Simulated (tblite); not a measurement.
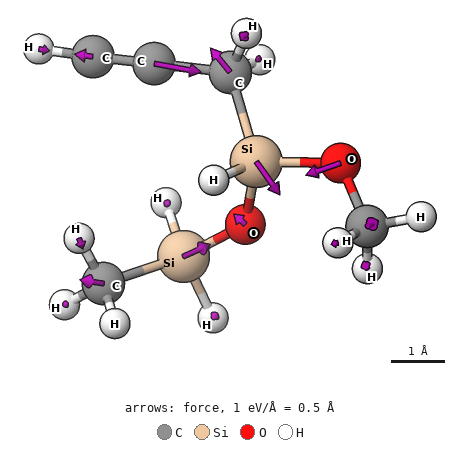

Starting geometry of C5H12O2Si2 with the computed forces as purple arrows. A ball-and-stick model, seen at a tilt.

The calculation used GFN2-xTB geometry optimisation, gas phase in tblite 0.8.0. 

Q: Is this structure relaxed? If not, where do the atoms go?

A: It isn't relaxed: the largest force vector, on a C atom, is 1.89 eV/Å. The final displacements have little in common with the starting forces (cosine between the two patterns 0.09). The energy falls by 0.345 eV in 157 geometry steps. The largest move after the best rigid fit is that of an H atom, 0.76 Å. Largest moves by element: H 0.76 Å, C 0.39 Å, O 0.35 Å, Si 0.32 Å. Near-neighbour distances that change, for instance: O–Si 1.686 → 1.619 Å, C–C 1.484 → 1.439 Å, C–Si 1.850 → 1.894 Å, O–Si 1.661 → 1.621 Å. Among the angles between lasting bonds that change: Si–O–Si 139.8° → 151.4°, Si–O–C 118.0° → 127.2°, C–Si–O 111.4° → 102.8°. Cost: 1.6 s on 1 thread of Arm Neoverse V1, with other jobs on the host.
